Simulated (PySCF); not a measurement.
# CH4ClFOSi2 (SMILES F[Si]1(Cl)CO[SiH2]1): levels of theory compared

We compute a comparison of 6 runs (B3LYP/6-31G*, BLYP/6-31G*, PBE0/6-31G*, SVWN5/6-31G*, r2SCAN/6-31G*, wB97X/6-31G*) of CH4ClFOSi2. The job is set up through a Python script.

The calculation is run with PySCF 2.14.0.

1 further run of the same task is left out (set aside as unsound or not needed).

## 1. The system as given

CH4ClFOSi2 has 10 atoms, charge 0, and is taken as a singlet. SMILES: `F[Si]1(Cl)CO[SiH2]1`. The coordinates come from a PBE0-D4/def2-TZVP relaxation.

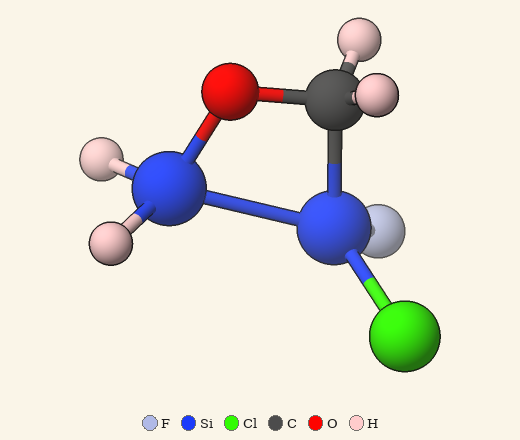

Viewed from a chosen angle; fluorine light blue, silicon blue, chlorine green, carbon dark grey, oxygen red, hydrogen pink.

## 2. A single-point energy at B3LYP/6-31G(d) (spherical functions) (run 1)

input.py reads:

```python
from pyscf import gto, dft

mol = gto.M(
    atom='''
F     -0.483000    -1.805300     1.639300
Si     0.350000    -0.911700     0.616200
Cl     2.171000    -1.815200     0.402300
C     -0.537900    -0.516200    -1.021200
O     -0.487400     0.925300    -0.939200
Si     0.156800     1.400700     0.532300
H     -1.578100    -0.854400    -1.061300
H     -0.026400    -0.852000    -1.926700
H     -0.831200     2.105800     1.391800
H      1.349300     2.271700     0.369100
''',
    max_memory=1860,
    basis='6-31g*',
    charge=0,
    verbose=3,
)

mf = dft.RKS(mol, xc='b3lyp')
mf.conv_tol = 1e-10
mf.grids.level = 5
mf.kernel()
if not mf.converged:
    mf = mf.newton().run(mf.mo_coeff, mf.mo_occ)

e_tot = mf.e_tot
print(f'total energy: {e_tot:.8f} hartree')
```

On the command line:

```bash
$ OMP_NUM_THREADS=1 python input.py
```

Log:

```text
converged SCF energy = -1254.86191236626
total energy: -1254.86191237 hartree
```

Run time: 34 s. Hardware: 1 thread of Arm Neoverse V2, shared host; peak memory 0.57 GiB.

## 3. The energy at BLYP/6-31G(d) (spherical functions) (run 2)

start.xyz reads:

```xyz
10
CH4ClFOSi2
F     -0.483000    -1.805300     1.639300
Si     0.350000    -0.911700     0.616200
Cl     2.171000    -1.815200     0.402300
C     -0.537900    -0.516200    -1.021200
O     -0.487400     0.925300    -0.939200
Si     0.156800     1.400700     0.532300
H     -1.578100    -0.854400    -1.061300
H     -0.026400    -0.852000    -1.926700
H     -0.831200     2.105800     1.391800
H      1.349300     2.271700     0.369100
```

job.py reads:

```python
from pyscf import gto, dft

mol = gto.M(
    atom='start.xyz',
    verbose=4,
    max_memory=1860,
    basis='6-31g*',
)

mf = dft.RKS(mol)
mf.xc = 'blyp'
mf.conv_tol = 1e-10
mf.grids.level = 5
mf.kernel()
if not mf.converged:
    mf = mf.newton().run(mf.mo_coeff, mf.mo_occ)

etot = mf.e_tot
print('Final energy', etot)
```

On the command line:

```bash
$ OMP_NUM_THREADS=1 python job.py
```

Log:

```text
PySCF version 2.14.0

[... 86 lines left out ...]
converged SCF energy = -1254.74833118936
Final energy -1254.7483311893607
```

Run time: 37 s. Hardware: 1 thread of Arm Neoverse V2, shared host; peak memory 0.57 GiB.

Runs 3 to 4 aren't shown in full; the table further down has their settings and results.

## 4. The energy at r2SCAN/6-31G(d) (spherical functions) (run 5)

input.py reads:

```python
# F[Si]1(Cl)CO[SiH2]1
from pyscf import gto, dft

molecule = gto.Mole()
molecule.atom = '''
F     -0.483000    -1.805300     1.639300
Si     0.350000    -0.911700     0.616200
Cl     2.171000    -1.815200     0.402300
C     -0.537900    -0.516200    -1.021200
O     -0.487400     0.925300    -0.939200
Si     0.156800     1.400700     0.532300
H     -1.578100    -0.854400    -1.061300
H     -0.026400    -0.852000    -1.926700
H     -0.831200     2.105800     1.391800
H      1.349300     2.271700     0.369100
'''
molecule.max_memory = 1860
molecule.spin = 0
molecule.verbose = 4
molecule.basis = '6-31g*'
molecule.build()

mf = dft.RKS(molecule, xc='r2scan')
mf.grids.level = 5
mf.conv_tol = 1e-10
mf.kernel()
if not mf.converged:
    mf = mf.newton().run(mf.mo_coeff, mf.mo_occ)

energy = mf.e_tot
print('E(%s) = %.9f' % ('R2SCAN', energy))
```

On the command line:

```bash
$ OMP_NUM_THREADS=1 python input.py
```

Log:

```text
PySCF version 2.14.0

[... 85 lines left out ...]
converged SCF energy = -1254.63151102885
E(R2SCAN) = -1254.631511029
```

Wall time 68 s (1 thread of Arm Neoverse V2, shared host); peak memory 0.57 GiB.

## 5. The energy at wB97X/6-31G(d) (spherical functions) (run 6)

job.py reads:

```python
# F[Si]1(Cl)CO[SiH2]1
from pyscf import gto, dft

system = gto.M(
    atom='''
F     -0.483000    -1.805300     1.639300
Si     0.350000    -0.911700     0.616200
Cl     2.171000    -1.815200     0.402300
C     -0.537900    -0.516200    -1.021200
O     -0.487400     0.925300    -0.939200
Si     0.156800     1.400700     0.532300
H     -1.578100    -0.854400    -1.061300
H     -0.026400    -0.852000    -1.926700
H     -0.831200     2.105800     1.391800
H      1.349300     2.271700     0.369100
''',
    max_memory=1860,
    charge=0,
    verbose=4,
    basis='6-31g*',
)

mf = dft.RKS(system)
mf.xc = 'wb97x'
mf.conv_tol = 1e-10
mf.grids.level = 5
mf.kernel()
if not mf.converged:
    mf = mf.newton().run(mf.mo_coeff, mf.mo_occ)

e_tot = mf.e_tot
print('E = %.10f Eh' % e_tot)
```

On the command line:

```bash
$ OMP_NUM_THREADS=1 python job.py
```

Log:

```text
PySCF version 2.14.0

[... 81 lines left out ...]
converged SCF energy = -1254.75212946398
E = -1254.7521294640 Eh
```

Wall time 65 s (1 thread of Arm Neoverse V2, shared host); peak memory 0.57 GiB.

## 6. Overview of the runs

| run | level | energy (Eh) | dipole moment (D) | HOMO energy (eV) | LUMO energy (eV) | wall time |
| --- | --- | --- | --- | --- | --- | --- |
| 1 | B3LYP/6-31G* (spherical functions) | -1254.861912 | 0.59 | -7.71 | -0.65 | 34 s |
| 2 | BLYP/6-31G* (spherical functions) | -1254.748331 | 0.58 | -6.52 | -1.14 | 37 s |
| 3 | PBE0/6-31G* (spherical functions) | -1254.200924 | 0.63 | -7.96 | -0.51 | 34 s |
| 4 | SVWN5/6-31G* (spherical functions) | -1249.479392 | 0.63 | -6.77 | -1.56 | 22 s |
| 5 | r2SCAN/6-31G* (spherical functions) | -1254.631511 | 0.63 | -7.04 | -1.04 | 68 s |
| 6 | wB97X/6-31G* (spherical functions) | -1254.752129 | 0.66 | -10.23 | 1.62 | 65 s |

## 7. What came out

```
            quantity           value
 run 6: total energy  -1254.75213 Eh
run 6: dipole moment          0.66 D
  run 6: HOMO energy       -10.23 eV
  run 6: LUMO energy         1.62 eV
run 6: HOMO–LUMO gap        11.85 eV
```

What this shows: The dipole moment (its size) runs from 0.58 D (BLYP/6-31G*) to 0.66 D (wB97X/6-31G*). The HOMO–LUMO gap runs from 5.21 eV (SVWN5/6-31G*) to 11.85 eV (wB97X/6-31G*). Totals of different functionals can't be ranked against each other. All runs together took 4.3 min, the longest 68 s.
